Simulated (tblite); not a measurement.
**Run report: C₅H₇BSSi, geometry relaxation**

System: C₅H₇BSSi.
Method: GFN2-xTB geometry optimisation, gas phase (tblite 0.8.0).

It belongs to a series of runs on one base structure; here: H replaced by SiH3.

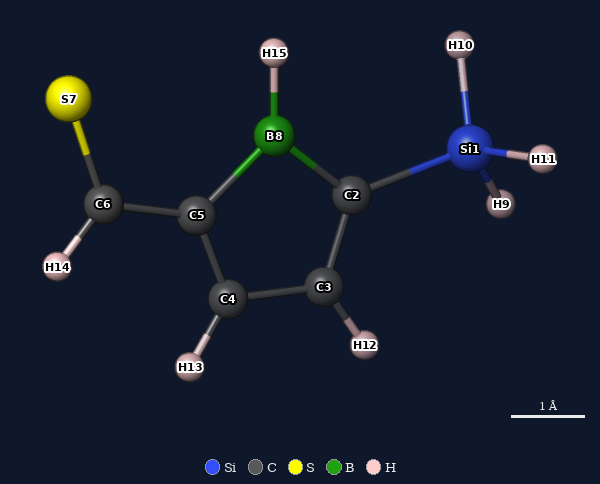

The input geometry (ball-and-stick view, seen at a tilt; atoms are numbered from 1 in the order of the input).

Input file:
```
{"job": {"kind": "relax", "xc": "GFN2-xTB", "basis": "xTB"}, "charge": 0, "multiplicity": 1}
Si     2.740400     0.073600     0.205400
C      0.915800    -0.057200    -0.101600
C      0.350300    -0.935700    -0.904200
C     -1.119000    -0.809500    -0.851300
C     -1.486100     0.116000     0.034700
C     -2.887000     0.466000     0.325800
S     -3.264300     1.632200     1.411900
B     -0.184800     0.735500     0.642300
H      3.464300    -0.266900    -1.024300
H      3.054400     1.452400     0.609400
H      3.117000    -0.852800     1.277200
H      0.871300    -1.645300    -1.524100
H     -1.811500    -1.419100    -1.410900
H     -3.680100    -0.054600    -0.181300
H     -0.085100     1.573600     1.469100
```

The first line tells a small driver script what to run in tblite; the rest is the geometry in Å.

Launched with:
```bash
OMP_NUM_THREADS=1 python <driver script> task.json out
```

What the program printed:
```
step      E/eV     max force
  0    -554.34484    2.877
  1    -554.46977    1.024
  2    -554.49544    0.349
  3    -554.50475    0.295
  4    -554.51316    0.269
  5    -554.51838    0.191
  6    -554.52218    0.137
  7    -554.52467    0.117
  8    -554.52646    0.131
  9    -554.52817    0.108
 10    -554.52965    0.110
 11    -554.53056    0.076
 12    -554.53119    0.084
 13    -554.53193    0.080
 14    -554.53288    0.105
 15    -554.53387    0.104
 16    -554.53470    0.084
 17    -554.53540    0.067
 18    -554.53603    0.056
 19    -554.53652    0.062
 20    -554.53686    0.047
 21    -554.53717    0.051
 22    -554.53761    0.055
 23    -554.53821    0.083
 24    -554.53880    0.082
 25    -554.53921    0.050
 26    -554.53952    0.050
 27    -554.53983    0.049
 28    -554.54012    0.046
 29    -554.54031    0.034
 30    -554.54040    0.029
 31    -554.54047    0.026
 32    -554.54055    0.029
 33    -554.54063    0.024
 34    -554.54070    0.020
 35    -554.54076    0.022
 36    -554.54083    0.026
 37    -554.54092    0.032
 38    -554.54101    0.031
 39    -554.54110    0.022
 40    -554.54116    0.018
 41    -554.54120    0.016
 42    -554.54123    0.015
 43    -554.54126    0.014
 44    -554.54130    0.016
 45    -554.54134    0.017
 46    -554.54138    0.013
 47    -554.54141    0.012
 48    -554.54143    0.014
 49    -554.54148    0.019
 50    -554.54153    0.027
 51    -554.54161    0.026
 52    -554.54169    0.023
 53    -554.54177    0.024
 54    -554.54188    0.026
 55    -554.54201    0.031
 56    -554.54219    0.031
 57    -554.54244    0.036
 58    -554.54288    0.051
 59    -554.54352    0.073
 60    -554.54425    0.090
 61    -554.54481    0.081
 62    -554.54539    0.063
 63    -554.54562    0.049
 64    -554.54597    0.049
 65    -554.54622    0.048
 66    -554.54654    0.040
 67    -554.54682    0.044
 68    -554.54712    0.036
 69    -554.54738    0.036
 70    -554.54760    0.048
 71    -554.54779    0.052
 72    -554.54796    0.045
 73    -554.54819    0.033
 74    -554.54842    0.034
 75    -554.54853    0.029
 76    -554.54862    0.029
 77    -554.54875    0.027
 78    -554.54888    0.024
 79    -554.54901    0.027
 80    -554.54907    0.028
 81    -554.54915    0.028
 82    -554.54921    0.024
 83    -554.54931    0.018
 84    -554.54939    0.022
 85    -554.54949    0.031
 86    -554.54955    0.029
 87    -554.54960    0.021
 88    -554.54963    0.012
 89    -554.54965    0.011
 90    -554.54966    0.008
```

Trajectory as extended XYZ (Å, eV, eV/Å), 7 of the 91 frames kept, from step=0 to step=90:
```
15
Properties=species:S:1:pos:R:3:forces:R:3 step=0 energy=-554.34484
Si    2.7404    0.0736    0.2054    0.6650   0.1950   0.0350
C     0.9158   -0.0572   -0.1016    1.3890   0.8690   0.9850
C     0.3503   -0.9357   -0.9042   -1.1530  -0.8580  -0.9690
C    -1.1190   -0.8095   -0.8513    0.2290  -1.1670  -0.8310
C    -1.4861    0.1160    0.0347   -2.4290   1.2000   0.9670
C    -2.8870    0.4660    0.3258    1.7710   0.0440   0.0980
S    -3.2643    1.6322    1.4119   -0.0840  -0.1660  -0.1580
B    -0.1848    0.7355    0.6423   -0.2630   0.7690   0.6960
H     3.4643   -0.2669   -1.0243    0.0100  -0.0140   0.0140
H     3.0544    1.4524    0.6094   -0.0060  -0.1210  -0.0490
H     3.1170   -0.8528    1.2772    0.0040  -0.0200   0.0150
H     0.8713   -1.6453   -1.5241   -0.1290  -0.1080  -0.1200
H    -1.8115   -1.4191   -1.4109    0.1210  -0.1060  -0.1800
H    -3.6801   -0.0546   -0.1813   -0.1370  -0.1780  -0.1770
H    -0.0851    1.5736    1.4691    0.0110  -0.3400  -0.3260
15
Properties=species:S:1:pos:R:3:forces:R:3 step=15 energy=-554.53387
Si    2.7916    0.0704    0.2015   -0.0060   0.0040  -0.0050
C     0.9367   -0.0629   -0.0526   -0.0240   0.0160  -0.0030
C     0.3154   -0.9239   -0.8970   -0.0330   0.0120   0.0830
C    -1.1320   -0.8189   -0.8383   -0.0120   0.0410  -0.0290
C    -1.5328    0.1464    0.0469    0.0160  -0.0460   0.0100
C    -2.8748    0.4713    0.3234   -0.0020  -0.0160  -0.0160
S    -3.3381    1.6228    1.3992   -0.0270   0.0220   0.0170
B    -0.2078    0.7516    0.6731    0.1040   0.0040  -0.0040
H     3.5016   -0.2797   -1.0314   -0.0200  -0.0230  -0.0150
H     3.1110    1.4448    0.5896    0.0060   0.0030  -0.0140
H     3.1692   -0.8527    1.2761    0.0190  -0.0170   0.0100
H     0.7948   -1.6388   -1.5506    0.0280   0.0560   0.0240
H    -1.7803   -1.4397   -1.4372   -0.0430  -0.0060  -0.0040
H    -3.6602   -0.0694   -0.1987   -0.0010  -0.0340  -0.0410
H    -0.0986    1.5868    1.4743   -0.0060  -0.0160  -0.0140
15
Properties=species:S:1:pos:R:3:forces:R:3 step=30 energy=-554.54040
Si    2.7989    0.0559    0.1955   -0.0030  -0.0010   0.0010
C     0.9375   -0.0560   -0.0166   -0.0040  -0.0020   0.0040
C     0.3177   -0.9049   -0.8739    0.0000   0.0050   0.0020
C    -1.1280   -0.8002   -0.8257    0.0050  -0.0010   0.0070
C    -1.5315    0.1469    0.0770   -0.0070   0.0070  -0.0110
C    -2.8845    0.4578    0.3146   -0.0050   0.0000   0.0070
S    -3.4086    1.6003    1.3719    0.0020   0.0050   0.0100
B    -0.2051    0.7575    0.7075   -0.0070  -0.0100  -0.0110
H     3.4549   -0.3336   -1.0560   -0.0040  -0.0030  -0.0080
H     3.1454    1.4331    0.5466    0.0160   0.0060  -0.0090
H     3.2077   -0.8587    1.2664    0.0000  -0.0010   0.0150
H     0.8087   -1.5991   -1.5397    0.0100   0.0070   0.0070
H    -1.7811   -1.4068   -1.4358    0.0140   0.0090  -0.0010
H    -3.6378   -0.0960   -0.2429   -0.0040   0.0020   0.0040
H    -0.0987    1.6119    1.4890   -0.0120  -0.0220  -0.0140
15
Properties=species:S:1:pos:R:3:forces:R:3 step=45 energy=-554.54134
Si    2.7987    0.0544    0.1968    0.0120  -0.0030   0.0010
C     0.9357   -0.0508   -0.0066    0.0140  -0.0040  -0.0080
C     0.3217   -0.8979   -0.8698    0.0040  -0.0060  -0.0090
C    -1.1242   -0.7965   -0.8312   -0.0020  -0.0020  -0.0010
C    -1.5347    0.1469    0.0717   -0.0080   0.0000   0.0090
C    -2.8875    0.4547    0.3140   -0.0060   0.0120   0.0040
S    -3.4048    1.5937    1.3791   -0.0040  -0.0040   0.0030
B    -0.2122    0.7566    0.7119   -0.0140   0.0010  -0.0050
H     3.4340   -0.3573   -1.0593    0.0020  -0.0090   0.0080
H     3.1724    1.4315    0.5205   -0.0060   0.0020  -0.0040
H     3.2085   -0.8484    1.2783   -0.0040   0.0080  -0.0010
H     0.8200   -1.5893   -1.5330    0.0020   0.0020  -0.0030
H    -1.7703   -1.4016   -1.4498    0.0000   0.0020   0.0000
H    -3.6449   -0.0959   -0.2411    0.0090   0.0000   0.0000
H    -0.1166    1.6078    1.4965    0.0020   0.0010   0.0070
15
Properties=species:S:1:pos:R:3:forces:R:3 step=60 energy=-554.54425
Si    2.8019    0.0441    0.1916   -0.0230   0.0300   0.0510
C     0.9386   -0.0284   -0.0186   -0.0570  -0.0080   0.0190
C     0.3260   -0.8521   -0.9044   -0.0100   0.0130   0.0130
C    -1.1200   -0.7590   -0.8636   -0.0130   0.0180   0.0390
C    -1.5364    0.1544    0.0683    0.0400  -0.0210   0.0270
C    -2.8904    0.4392    0.3312    0.0050   0.0100  -0.0640
S    -3.4243    1.5169    1.4488    0.0150   0.0140   0.0280
B    -0.2191    0.7423    0.7347    0.0890   0.0150   0.0060
H     3.4499   -0.5841   -0.9619   -0.0090  -0.0060  -0.0300
H     3.2070    1.4450    0.3022    0.0200   0.0240  -0.0030
H     3.1631   -0.6900    1.4080    0.0020   0.0060   0.0210
H     0.8310   -1.5230   -1.5808    0.0010  -0.0380  -0.0520
H    -1.7613   -1.3565   -1.4930   -0.0220   0.0010  -0.0230
H    -3.6396   -0.0863   -0.2557   -0.0410  -0.0350  -0.0140
H    -0.1308    1.5455    1.5712    0.0040  -0.0230  -0.0210
15
Properties=species:S:1:pos:R:3:forces:R:3 step=75 energy=-554.54853
Si    2.7972    0.0495    0.2047    0.0170  -0.0050  -0.0040
C     0.9386   -0.0400   -0.0309   -0.0020   0.0120  -0.0040
C     0.3227   -0.8302   -0.9447    0.0010  -0.0140   0.0190
C    -1.1236   -0.7321   -0.8933    0.0050  -0.0050   0.0050
C    -1.5317    0.1491    0.0720   -0.0010  -0.0070  -0.0100
C    -2.8855    0.4283    0.3420   -0.0050   0.0010  -0.0040
S    -3.4122    1.4590    1.5074    0.0040   0.0040   0.0000
B    -0.2087    0.7100    0.7512   -0.0020  -0.0080   0.0110
H     3.4447   -0.7412   -0.8471    0.0000   0.0070   0.0100
H     3.2358    1.4461    0.1273   -0.0210  -0.0190  -0.0050
H     3.1209   -0.5062    1.5226    0.0080   0.0060  -0.0070
H     0.8188   -1.4839   -1.6467    0.0010   0.0100  -0.0040
H    -1.7730   -1.3036   -1.5399    0.0060   0.0130  -0.0100
H    -3.6371   -0.0765   -0.2621   -0.0120   0.0000   0.0050
H    -0.1113    1.4796    1.6159    0.0010   0.0050  -0.0010
15
Properties=species:S:1:pos:R:3:forces:R:3 step=90 energy=-554.54966
Si    2.7971    0.0421    0.2104   -0.0030   0.0020  -0.0010
C     0.9378   -0.0523   -0.0191   -0.0010  -0.0030   0.0020
C     0.3241   -0.8121   -0.9597    0.0010  -0.0010   0.0020
C    -1.1222   -0.7096   -0.9147    0.0020   0.0010  -0.0020
C    -1.5334    0.1380    0.0787    0.0010  -0.0010  -0.0010
C    -2.8870    0.4173    0.3514    0.0020   0.0010  -0.0020
S    -3.4088    1.4255    1.5387    0.0000   0.0010   0.0000
B    -0.2114    0.6802    0.7766   -0.0010   0.0020  -0.0020
H     3.4419   -0.8553   -0.7523    0.0020  -0.0020  -0.0060
H     3.2359    1.4215   -0.0178   -0.0030  -0.0010   0.0010
H     3.1230   -0.3721    1.5772    0.0040   0.0000   0.0070
H     0.8226   -1.4418   -1.6816   -0.0010   0.0010  -0.0010
H    -1.7679   -1.2483   -1.5922   -0.0010   0.0010   0.0020
H    -3.6418   -0.0692   -0.2639    0.0020  -0.0010   0.0010
H    -0.1142    1.4442    1.6464   -0.0030   0.0000   0.0000
```

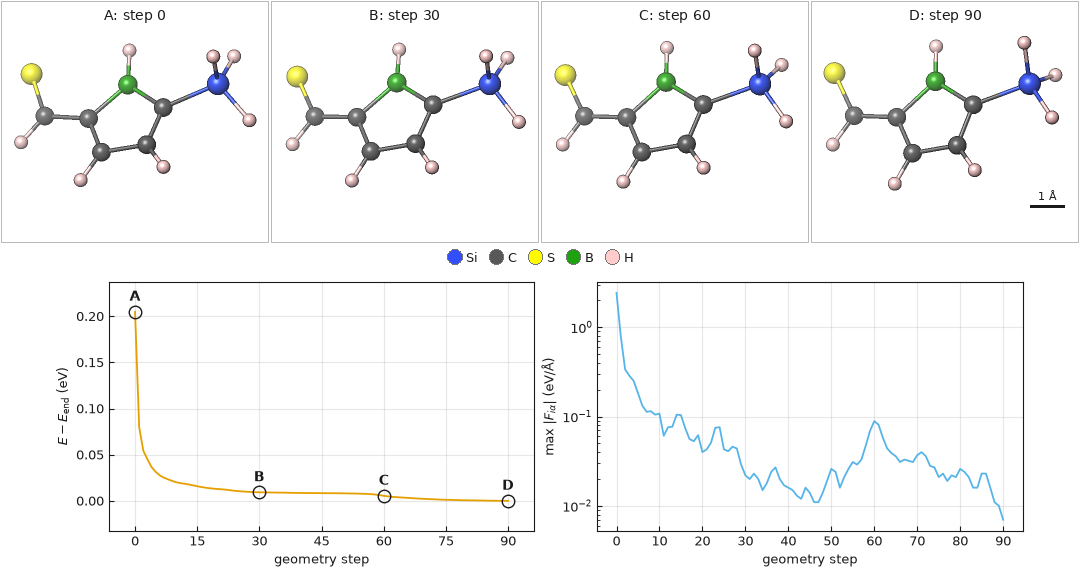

Frames of the relaxation (ball-and-stick view, seen at a tilt) above the curves, on which the letters mark them (steps are counted from 0).

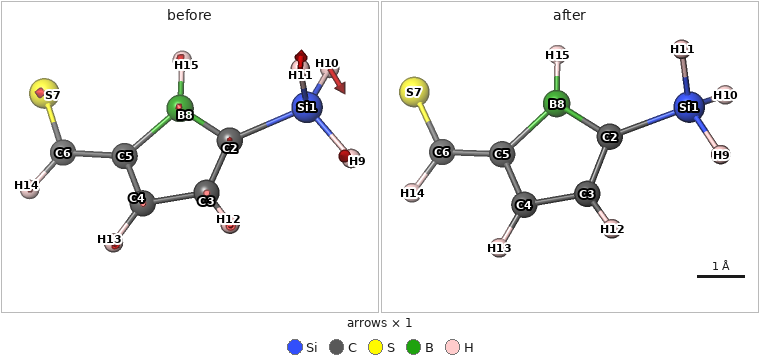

Before (left) and after (right) the relaxation, at one scale (ball-and-stick view, seen at a tilt). The red arrows give the displacements, at true length. H10 moves most after the best rigid fit: 0.66 Å. Largest moves by element: H 0.66 Å, S 0.28 Å, B 0.15 Å, C 0.14 Å, Si 0.06 Å. Distances before and after: C5–C6 1.473 → 1.409 Å, C2–C3 1.317 → 1.356 Å, C4–C5 1.333 → 1.369 Å, C2–B8 1.547 → 1.578 Å. Among the angles that change: Si1–C2–B8 125.7° → 129.6°, C5–C6–S7 121.3° → 124.5°, C3–C2–B8 109.2° → 106.3°. Over 90 geometry steps the energy falls by 0.205 eV. The largest force component goes from 2.4 to 0.007 eV/Å. (Atoms are counted from 1 in the order of the input.)

Results in brief:

- outcome: converged
- total energy: −554.5497 eV
- hardware: 1 CPU thread, shared host
- wall time: 0.55 s
- peak memory: 0.18 GiB

Hardware used: one thread of Arm Neoverse V2. The machine was shared with other jobs.
